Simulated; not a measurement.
Run report: KP$_{3}$, single-point calculation

KP$_{3}$ (R-3m, 8 atoms in the cell), computed with DFT, PBE, plane waves, PAW, no spin polarisation.

The structure was made by swapping elements on the sites of another compound; it need not be a known phase. Figures and captions count atoms from 1; the log counts them from 0 in places.

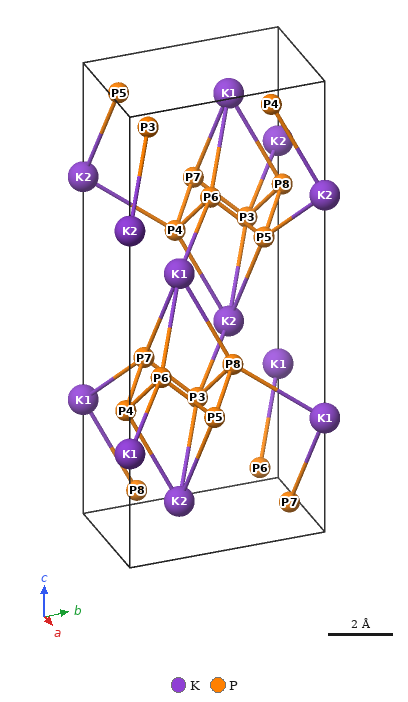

**Figure 1.** The structure as given in the input (ball-and-stick view of the cell 3 times as large as that of the calculation, set on its symmetry axes, seen slightly off an axis; atoms are numbered from 1 in the order of the input).

### Summary

```csv
quantity,value
outcome,converged
space group (tolerance 0.01 Å),R-3m (166)
electrons treated,48
free energy,−7610.3299 eV
Fermi energy,3.087 eV
gap on the k-point mesh,0.85 eV
pressure,0.00 GPa
largest force (length of the vector),0.003 eV/Å
hardware,"1 thread of Arm Neoverse V1, 24 GiB of memory available, shared host"
wall time,19 s
peak memory,0.52 GiB
```

### Notes

Settings chosen away from the usual ones: scf.occupations.method set to fermi_dirac (from gaussian); scf.occupations.width set to 0.025 (from 0.02).

### Input file
```yaml
crystal:
  lattice:
    - [4.0380073992, 2.3313446589, 4.8463224336]
    - [-4.0380073992, 2.3313446589, 4.8463224336]
    - [0.0, -4.6626893178, 4.8463224336]
  atoms:
    - { symbol: K, position: [0.2526635924, 0.2526635924, 0.2526635924] }
    - { symbol: K, position: [0.7473364076, 0.7473364076, 0.7473364076] }
    - { symbol: P, position: [0.8308091546, 0.1985080992, 0.8308091546] }
    - { symbol: P, position: [0.8308091546, 0.8308091546, 0.1985080992] }
    - { symbol: P, position: [0.1985080992, 0.8308091546, 0.8308091546] }
    - { symbol: P, position: [0.1691908454, 0.8014919008, 0.1691908454] }
    - { symbol: P, position: [0.8014919008, 0.1691908454, 0.1691908454] }
    - { symbol: P, position: [0.1691908454, 0.1691908454, 0.8014919008] }
basis:
  ecutwfc: 420
kpoints:
  mp_grid: { grid: [6, 6, 6] }
hamiltonian:
  xc: pbe
scf:
  occupations: { method: fermi_dirac, width: 0.025 }
output:
  forces: true
  eigenvalues: true
  stress: true
```

Launch command:
```bash
dft run input.yaml --threads 1 --pin off --max-ram 2560MiB --backend cpu --events-out ev --progress --plain --runs-dir out
```

### What the program printed
```
Engine: dft, aarch64-unknown-linux-gnu
Pseudopotentials: kind: paw
Pseudopotential: K, paw, valence charge 9, recommended cutoff 420 eV (normal), K.paw
Pseudopotential: P, paw, valence charge 5, recommended cutoff 420 eV (normal), P.paw
Functional definition: PBE
  parameter kappa = 0.804
  parameter beta = 0.06672455060314922
  exchange = pbe_x(kappa = kappa, mu = beta*pi^2/3)
  correlation = pbe_c(beta = beta)
Crystal: 8 atoms, lattice volume = 273.739 Å³
Basis set: ecut = 420 eV, 5375 PW (Γ), exchange–correlation on 90×90×90 points (8 copies of the dense FFT grid, shifted against one another)
Bands: 32, of which v1, the nominal top of the filled ones, is band 24 counted from 1 (23 counted from 0)
Symmetry: 12 space group operations
Space group: R-3m (ITA 166), of the structure as read, at distance tolerance 6.5e-5 Å
k-points: 32 of 216
Non-local potential: K, projectors of the file, l = 0: 3, l = 1: 2, l = 2: 2
Non-local potential: P, projectors of the file, l = 0: 2, l = 1: 2, l = 2: 2
PAW form: soft (Blöchl's): semilocal exchange-correlation on the pseudo side does not see the compensation charge
PAW one-centre angular grid: K, 110 points (default); XC on 64 Gauss nodes
PAW one-centre angular grid: P, 110 points (default); XC on 64 Gauss nodes
Initial density: superposition of atomic densities (neutral atoms: chi_scale 0, normalization atom), corrected by the library's trained network
Initial wavefunctions: pseudopotential atomic-orbital guess
Functional: x = pbe(κ = 0.804, μ = 0.2195149727645171), c = pbe(β = 0.06672455060314922)
SCF iter   1: F=—  HF=-7610.351600 eV  |F-HF|=—  |Δ(HF+E_count)|=         —  Δρ=4.95e-3  dr2=8.68e-2  ethr=1.77e-3  ⟨swp⟩=9.8  Hψ=6199  notcnv=0  defer=6
preconditioner: auto → Resta (q_TF=auto, 2.041 Å⁻¹)  ε∞=3.1  [insulator: Δε(μ)=0.877 eV  Ē_g=10.263 eV  σ=0.025 eV  W_gap=1.00  n_scr=50 (ndim 8)  ℏωp=14.9 eV  f_vac=0.112  D(μ)=0.00/eV (n_scr^D=0)  ε∞_Penn≈3.1]
SCF iter   2: F=—  HF=-7610.331019 eV  |F-HF|=—  |Δ(HF+E_count)|=   2.06e-2  Δρ=2.29e-3  dr2=1.67e-2  ethr=1.81e-4  ⟨swp⟩=2.9  Hψ=1849  notcnv=0  defer=64
SCF iter   3: F=—  HF=-7610.329342 eV  |F-HF|=—  |Δ(HF+E_count)|=   1.68e-3  Δρ=4.44e-4  dr2=9.82e-4  ethr=3.49e-5  ⟨swp⟩=2.4  Hψ=1499  notcnv=0  defer=32
automatic band count: iteration 3 solves 31 bands in place of 32: the levels show a gap, and the empty bands left out lie too high to hold charge; the band table lists the bands solved (type scf.n_extra_bands for more)
SCF iter   4: F=—  HF=-7610.329864 eV  |F-HF|=—  |Δ(HF+E_count)|=   5.22e-4  Δρ=1.07e-4  dr2=7.73e-5  ethr=2.05e-6  ⟨swp⟩=2.3  Hψ=1616  notcnv=0  defer=32
SCF iter   5: F=—  HF=-7610.329913 eV  |F-HF|=—  |Δ(HF+E_count)|=   4.91e-5  Δρ=3.58e-5  dr2=6.56e-6  ethr=1.61e-7  ⟨swp⟩=2.3  Hψ=1664  notcnv=0  defer=32
SCF iter   6: F=—  HF=-7610.329921 eV  |F-HF|=—  |Δ(HF+E_count)|=   7.79e-6  Δρ=9.09e-6  dr2=4.79e-7  ethr=1.37e-8  ⟨swp⟩=2.6  Hψ=1655  notcnv=0  defer=32
SCF iter   7: F=-7610.329921 eV  HF=-7610.329921 eV  |F-HF|=3.99e-8  |Δ(HF+E_count)|=   7.38e-7  Δρ=2.84e-6  dr2=5.79e-8  ethr=2.08e-10  ⟨swp⟩=10.7  Hψ=5240  notcnv=0
SCF 1 converged in 7 iterations: F = -7610.329921 eV  dr2 = 5.79e-8
  greatest PAW one-centre occupation: 0.987 electrons in one spin orbital (limit 2), on the K atom at site 1 (counted from 0), in its partial waves of l = 0
```

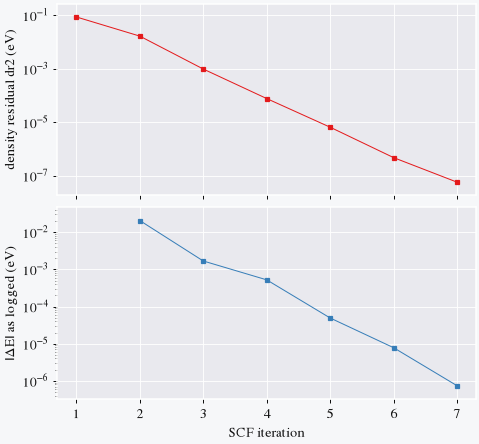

**Figure 2.** Convergence of the self-consistent field: density residual dr2 and size of the energy change against the SCF iteration. The residual falls at every step.

```
SCF converged after 7 iterations
Free energy (F): -7610.329921 eV
Harris-Foulkes:  -7610.329921 eV  (|F-HF|=3.99e-8)
Internal energy: -7610.329921 eV  (E = F + TS)
E sigma→0 (E₀):  -7610.329921 eV
Fermi energy:    3.087322 eV
--- Per-component energies (eV) ---
  E_band       = -327.457729
  E_kinetic    = 921.736460
  E_local      = -2298.865969  (includes V_loc(G=0)·N_el)
  E_nonlocal   = 229.447396
  E_hartree    = 805.185579
  E_xc         = -634.253872
  E_vxc        = -687.313713  (∫ρ·V_xc dr)
  E_paw        = -4979.615339  (= ΣΔE_a)
  E_vpaw       = -102.826360  (= ΣTr[D̂ρ^β])
  E_aug_tail   = 0.000013  (compensation charges beyond the density's cutoff)
  E_ewald      = -1653.964191
  E_smearing   = -0.000000  (= −TS)
  E_closure    = -0.000000  (closes the sum)
  Σ components = -7610.329921   (vs F -7610.329921, Δ=0.00e0)
--- Forces (eV/Å), atoms counted from 1 ---
  atom   1  K      0.00000000    -0.00000000    -0.00011173
  atom   2  K     -0.00000000     0.00000000     0.00011173
  atom   3  P      0.00189315    -0.00109301     0.00245501
  atom   4  P      0.00000000     0.00218602     0.00245501
  atom   5  P     -0.00189315    -0.00109301     0.00245501
  atom   6  P     -0.00189315     0.00109301    -0.00245501
  atom   7  P      0.00189315     0.00109301    -0.00245501
  atom   8  P     -0.00000000    -0.00218602    -0.00245501
  max |Σ_I F_I| component: 2.47e-17 eV/Å
--- Stress (GPa, compression-positive) ---
       -0.004534       0.000000       0.000000
        0.000000      -0.004534       0.000000
        0.000000       0.000000       0.010875
  P = ⅓ Tr σ = 0.0006 GPa (0.006 kbar)
--- Band table (eV; the first three rows and the last of 32) ---
  k-point 0: bands = ["-27.6903", "-27.6895", "-11.3121", "-11.2077", "-11.2077", "-11.1956", "-11.1956", "-11.1686", "-11.1353", "-8.8900", "-8.8900", "-5.2082", "-5.2082", "-4.4254", "-1.8585", "-1.3521", "-1.3521", "-0.1929", "0.1338", "0.1338", "0.5459", "1.0785", "2.6230", "2.6230", "4.0562", "4.0562", "5.9664", "6.2051", "6.2051", "6.2651", "6.2651"]
  k-point 1: bands = ["-27.6903", "-27.6896", "-11.3456", "-11.2079", "-11.2071", "-11.1964", "-11.1877", "-11.1710", "-11.1040", "-8.8944", "-8.8874", "-5.2180", "-5.2089", "-4.4380", "-1.7954", "-1.3664", "-1.3175", "-0.2148", "0.0904", "0.2148", "0.5553", "1.1007", "2.5087", "2.6021", "3.9475", "4.0396", "5.7266", "6.0257", "6.2554", "6.2866", "6.4015"]
  k-point 2: bands = ["-27.6901", "-27.6897", "-11.3911", "-11.2072", "-11.2055", "-11.1984", "-11.1852", "-11.1739", "-11.0529", "-8.9036", "-8.8822", "-5.2376", "-5.2101", "-4.4616", "-1.6718", "-1.3888", "-1.2340", "-0.2618", "-0.0104", "0.3771", "0.5805", "1.1597", "2.2910", "2.5792", "3.7438", "4.0004", "5.0507", "6.1470", "6.1701", "6.2744", "6.3685"]
  k-point 31: bands = ["-27.6899", "-27.6898", "-11.4419", "-11.2128", "-11.2128", "-11.2044", "-11.2044", "-11.1770", "-10.9646", "-8.8736", "-8.8736", "-5.2750", "-5.2750", "-4.6192", "-1.6253", "-1.1446", "-1.1446", "-0.1155", "0.2787", "0.5452", "0.5452", "1.4277", "2.6490", "2.6490", "3.9365", "3.9365", "4.4914", "4.5206", "4.5206", "5.4248", "5.4248"]
```
